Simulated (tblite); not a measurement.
Run report: CH12N2OSi3, geometry relaxation (part 1 of 2)

- system: CH12N2OSi3, SMILES CN[SiH2]O[SiH2][SiH2]N
- method: GFN2-xTB geometry optimisation, gas phase (tblite 0.8.0)

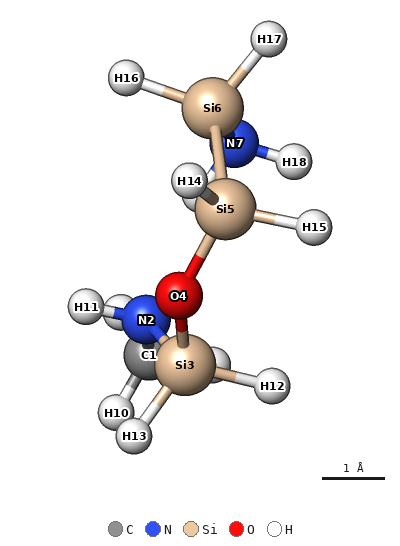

The input geometry (ball-and-stick view, seen at an oblique angle; atoms are numbered from 1 in the order of the input). Bond lengths as drawn: C–H 1.08 to 1.10 Å, C–N 1.47 Å, H–N 1.02 Å, H–Si 1.46 to 1.49 Å, N–Si 1.68 to 1.71 Å, O–Si 1.66 to 1.67 Å and Si–Si 2.35 Å.

**Input**
```
{"job": {"xc": "GFN2-xTB", "basis": "xTB", "kind": "relax"}, "charge": 0, "multiplicity": 1}
C      2.126700    -1.668300    -0.329300
N      1.394000    -0.406400    -0.164900
Si     0.843000     0.539300    -1.442100
O     -0.102100     1.714900    -0.757700
Si    -1.606200     1.857300    -0.053000
Si    -1.773700     0.493900     1.853800
N     -1.203600    -1.094600     1.608100
H      2.343300    -2.095000     0.656800
H      1.524500    -2.399800    -0.881700
H      3.065500    -1.518100    -0.846100
H      1.963600     0.198700     0.427800
H      0.031200    -0.317700    -2.342100
H      2.007200     1.137100    -2.096400
H     -1.839400     3.282700     0.289500
H     -2.630200     1.446800    -1.054000
H     -0.943400     1.066600     2.957000
H     -3.180100     0.389000     2.293100
H     -1.769300    -1.569400     0.905800
H     -0.260900    -1.047700     1.218800
```

The first line tells a small driver script what to run in tblite; the rest is the geometry in Å.

Machine: 1 CPU thread, shared host.

Launch command:
```bash
OMP_NUM_THREADS=1 python <driver script> task.json out
```

**What the program printed**
```
step      E/eV     max force
  0    -638.92672    2.094
  1    -639.03424    0.509
  2    -639.06631    0.482
  3    -639.13712    0.575
  4    -639.16492    0.535
  5    -639.20312    0.404
  6    -639.22445    0.388
  7    -639.25142    0.441
  8    -639.27103    0.403
  9    -639.28235    0.311
 10    -639.29045    0.192
 11    -639.29705    0.200
 12    -639.30398    0.219
 13    -639.31044    0.154
 14    -639.31378    0.100
 15    -639.31545    0.106
 16    -639.31734    0.126
 17    -639.31951    0.109
 18    -639.32133    0.073
 19    -639.32253    0.084
 20    -639.32341    0.082
 21    -639.32432    0.065
 22    -639.32536    0.064
 23    -639.32641    0.085
 24    -639.32736    0.086
 25    -639.32835    0.072
 26    -639.32967    0.091
 27    -639.33153    0.119
 28    -639.33365    0.107
 29    -639.33544    0.095
 30    -639.33678    0.078
 31    -639.33792    0.095
 32    -639.33919    0.113
 33    -639.34059    0.102
 34    -639.34183    0.115
 35    -639.34289    0.103
 36    -639.34390    0.086
 37    -639.34493    0.085
 38    -639.34587    0.070
 39    -639.34659    0.061
 40    -639.34713    0.064
 41    -639.34767    0.076
 42    -639.34836    0.076
 43    -639.34967    0.080
 44    -639.35080    0.079
 45    -639.35219    0.081
 46    -639.35350    0.072
 47    -639.35470    0.066
 48    -639.35578    0.071
 49    -639.35681    0.061
 50    -639.35762    0.085
 51    -639.35843    0.062
 52    -639.35910    0.052
 53    -639.35966    0.053
 54    -639.36013    0.046
 55    -639.36054    0.036
 56    -639.36054    0.036
 57    -639.36067    0.032
 58    -639.36092    0.032
 59    -639.36104    0.039
 60    -639.36130    0.032
 61    -639.36146    0.034
 62    -639.36162    0.031
 63    -639.36179    0.036
 64    -639.36199    0.040
 65    -639.36218    0.031
 66    -639.36233    0.025
 67    -639.36244    0.027
 68    -639.36256    0.031
 69    -639.36269    0.030
 70    -639.36280    0.021
 71    -639.36288    0.017
 72    -639.36294    0.014
 73    -639.36299    0.019
 74    -639.36306    0.022
 75    -639.36313    0.024
 76    -639.36319    0.018
 77    -639.36324    0.018
 78    -639.36329    0.022
 79    -639.36334    0.024
 80    -639.36341    0.026
 81    -639.36349    0.021
 82    -639.36357    0.022
 83    -639.36366    0.023
 84    -639.36376    0.025
 85    -639.36386    0.026
 86    -639.36396    0.033
 87    -639.36405    0.031
 88    -639.36413    0.021
 89    -639.36419    0.021
 90    -639.36425    0.022
 91    -639.36430    0.020
 92    -639.36438    0.024
 93    -639.36445    0.025
 94    -639.36452    0.019
 95    -639.36459    0.018
 96    -639.36467    0.023
 97    -639.36476    0.029
 98    -639.36486    0.028
 99    -639.36494    0.022
100    -639.36502    0.021
101    -639.36511    0.022
102    -639.36518    0.021
103    -639.36524    0.015
104    -639.36527    0.014
105    -639.36531    0.016
106    -639.36538    0.025
107    -639.36547    0.027
108    -639.36555    0.020
109    -639.36561    0.022
110    -639.36566    0.021
111    -639.36571    0.019
112    -639.36579    0.023
113    -639.36589    0.025
114    -639.36598    0.023
115    -639.36605    0.024
116    -639.36612    0.021
117    -639.36618    0.016
118    -639.36624    0.014
119    -639.36628    0.013
120    -639.36631    0.015
121    -639.36635    0.015
122    -639.36640    0.013
123    -639.36646    0.019
124    -639.36652    0.017
125    -639.36656    0.014
126    -639.36659    0.013
127    -639.36661    0.013
128    -639.36664    0.016
129    -639.36667    0.013
130    -639.36669    0.011
131    -639.36671    0.013
132    -639.36674    0.016
133    -639.36678    0.019
134    -639.36681    0.015
135    -639.36683    0.009
136    -639.36684    0.013
137    -639.36687    0.019
138    -639.36692    0.023
139    -639.36700    0.025
140    -639.36705    0.017
141    -639.36708    0.012
142    -639.36710    0.011
143    -639.36713    0.014
144    -639.36717    0.015
145    -639.36722    0.015
146    -639.36725    0.011
147    -639.36727    0.010
148    -639.36729    0.012
149    -639.36732    0.011
150    -639.36734    0.010
151    -639.36736    0.008
152    -639.36737    0.008
153    -639.36738    0.010
154    -639.36741    0.017
155    -639.36745    0.023
156    -639.36749    0.021
157    -639.36753    0.014
158    -639.36756    0.014
159    -639.36759    0.011
160    -639.36762    0.013
161    -639.36764    0.010
162    -639.36765    0.010
163    -639.36767    0.010
164    -639.36769    0.010
165    -639.36770    0.007
166    -639.36771    0.005
167    -639.36772    0.005
168    -639.36772    0.006
169    -639.36773    0.008
170    -639.36774    0.007
171    -639.36775    0.008
172    -639.36776    0.009
173    -639.36777    0.009
174    -639.36779    0.008
175    -639.36780    0.008
176    -639.36781    0.011
177    -639.36782    0.013
178    -639.36784    0.012
179    -639.36786    0.012
180    -639.36788    0.009
181    -639.36789    0.009
182    -639.36791    0.007
183    -639.36792    0.007
184    -639.36793    0.006
185    -639.36794    0.006
186    -639.36795    0.008
187    -639.36796    0.010
188    -639.36797    0.007
189    -639.36797    0.005
190    -639.36798    0.004
```

**Trajectory as extended XYZ (Å, eV, eV/Å), 12 frames, from step=0 to step=190**
```
19
Properties=species:S:1:pos:R:3:forces:R:3 step=0 energy=-638.92672
C     2.1267   -1.6683   -0.3293   -0.5420   0.1000   0.3070
N     1.3940   -0.4064   -0.1649    1.0640  -1.1470   1.3920
Si    0.8430    0.5393   -1.4421   -1.2290   0.9880  -1.1080
O    -0.1021    1.7149   -0.7577   -0.1020  -0.5740  -0.2580
Si   -1.6062    1.8573   -0.0530   -0.0270  -0.2380   0.3230
Si   -1.7737    0.4939    1.8538   -0.1530   1.6510   0.0950
N    -1.2036   -1.0946    1.6081    0.3240  -0.6850  -0.7340
H     2.3433   -2.0950    0.6568   -0.0740   0.0940  -0.1170
H     1.5245   -2.3998   -0.8817    0.0720   0.3810   0.0520
H     3.0655   -1.5181   -0.8461    0.2600  -0.0280  -0.2390
H     1.9636    0.1987    0.4278   -0.2570  -0.2980   0.2450
H     0.0312   -0.3177   -2.3421    0.2040   0.2660   0.2570
H     2.0072    1.1371   -2.0964   -0.2430   0.3550  -0.1890
H    -1.8394    3.2827    0.2895    0.3170  -0.2370  -0.3370
H    -2.6302    1.4468   -1.0540    0.3210   0.1830   0.0010
H    -0.9434    1.0666    2.9570   -0.2410  -0.2730  -0.1540
H    -3.1801    0.3890    2.2931    0.1740  -0.0560   0.0090
H    -1.7693   -1.5694    0.9058    0.1960  -0.1820   0.3060
H    -0.2609   -1.0477    1.2188   -0.0660  -0.3020   0.1500
19
Properties=species:S:1:pos:R:3:forces:R:3 step=17 energy=-639.31951
C     2.1373   -1.6535   -0.3238    0.0120  -0.0110  -0.0010
N     1.4473   -0.4022   -0.1131   -0.0620   0.0190  -0.0260
Si    0.8183    0.5401   -1.4149   -0.0730  -0.0090  -0.0080
O    -0.1739    1.6308   -0.7601   -0.0150  -0.0180   0.0070
Si   -1.6350    1.8765   -0.0581    0.0430   0.0100  -0.0450
Si   -1.7511    0.5411    1.8226    0.0010   0.0810  -0.0190
N    -1.1774   -1.0720    1.5675    0.0050  -0.0300   0.0190
H     2.3365   -2.1377    0.6317   -0.0090  -0.0210   0.0320
H     1.4957   -2.3030   -0.9152    0.0090  -0.0240  -0.0540
H     3.0865   -1.5401   -0.8568    0.0430   0.0340  -0.0060
H     1.8648    0.1309    0.6356    0.0430   0.0110   0.0500
H     0.0725   -0.3843   -2.2670    0.0120  -0.0420   0.0260
H     1.7643    1.3641   -2.1633    0.0490   0.0050  -0.0140
H    -1.6190    3.3345    0.0831   -0.0170   0.0180   0.0300
H    -2.6057    1.5383   -1.1172   -0.0080   0.0370   0.0360
H    -0.9552    0.9932    2.9728    0.0560   0.0420   0.0010
H    -3.1284    0.3706    2.2940   -0.0920  -0.0290   0.0020
H    -1.7569   -1.6714    1.0026   -0.0660  -0.0870  -0.0070
H    -0.2304   -1.1465    1.2228    0.0690   0.0110  -0.0230
19
Properties=species:S:1:pos:R:3:forces:R:3 step=34 energy=-639.34183
C     2.1744   -1.6384   -0.3319   -0.0070   0.0000   0.0010
N     1.4337   -0.4207   -0.0805    0.0290   0.0340  -0.1060
Si    0.7906    0.4983   -1.3979   -0.0320  -0.0050  -0.0380
O    -0.2242    1.6031   -0.8064    0.0200  -0.0350   0.0140
Si   -1.6516    1.9176   -0.0607    0.0440  -0.0490  -0.0230
Si   -1.7605    0.5396    1.7856   -0.0010   0.0320   0.0470
N    -1.1664   -1.0701    1.5637   -0.0040   0.0130   0.0120
H     2.3041   -2.1949    0.5974   -0.0050  -0.0100  -0.0060
H     1.6030   -2.2460   -1.0313    0.0130  -0.0180   0.0190
H     3.1624   -1.4671   -0.7751   -0.0140   0.0610   0.0470
H     1.8516    0.1135    0.6702   -0.0260  -0.0250  -0.0130
H     0.0698   -0.4784   -2.2192    0.0120   0.0330   0.0420
H     1.7448    1.3016   -2.1661   -0.0120  -0.0190   0.0190
H    -1.5625    3.3670    0.1482    0.0210  -0.0080   0.0000
H    -2.6675    1.6862   -1.1008   -0.0110   0.0190  -0.0160
H    -0.9402    1.0449    2.9010   -0.0120  -0.0050   0.0250
H    -3.1364    0.3494    2.2637   -0.0150   0.0000   0.0130
H    -1.7834   -1.7497    1.1469    0.0210  -0.0080  -0.0110
H    -0.2515   -1.1466    1.1366   -0.0230  -0.0090  -0.0260
19
Properties=species:S:1:pos:R:3:forces:R:3 step=51 energy=-639.35843
C     2.2393   -1.6202   -0.3315    0.0270   0.0220  -0.0150
N     1.4106   -0.4543   -0.1310   -0.0380  -0.0070  -0.0160
Si    0.7550    0.4418   -1.4511   -0.0390  -0.0070  -0.0090
O    -0.2492    1.5394   -0.8331    0.0170  -0.0030   0.0210
Si   -1.6309    1.9270   -0.0434    0.0200  -0.0450   0.0010
Si   -1.7862    0.5487    1.8041    0.0160  -0.0010   0.0200
N    -1.1658   -1.0490    1.5613    0.0070   0.0140  -0.0250
H     2.2659   -2.2194    0.5816    0.0020  -0.0090  -0.0610
H     1.8151   -2.2120   -1.1406   -0.0220  -0.0190   0.0540
H     3.2669   -1.3680   -0.6147    0.0260   0.0200   0.0370
H     1.7216    0.0866    0.6638    0.0160  -0.0050   0.0190
H     0.0130   -0.5415   -2.2421    0.0210   0.0120  -0.0060
H     1.6957    1.2461   -2.2309    0.0040  -0.0050  -0.0250
H    -1.4262    3.3550    0.2194    0.0050   0.0280   0.0020
H    -2.6635    1.8133   -1.0856   -0.0340  -0.0010   0.0250
H    -0.9943    1.0638    2.9407   -0.0140  -0.0120  -0.0190
H    -3.1607    0.3491    2.2877    0.0080   0.0090  -0.0330
H    -1.7962   -1.7830    1.2808   -0.0190   0.0160   0.0070
H    -0.3197   -1.1143    1.0079   -0.0020  -0.0070   0.0220
```

The GFN2-xTB geometry optimisation behind this (19 atoms in its input) took 1.6 s of wall time on one thread of Arm Neoverse V1. The machine was shared with other jobs, which can slow a run.
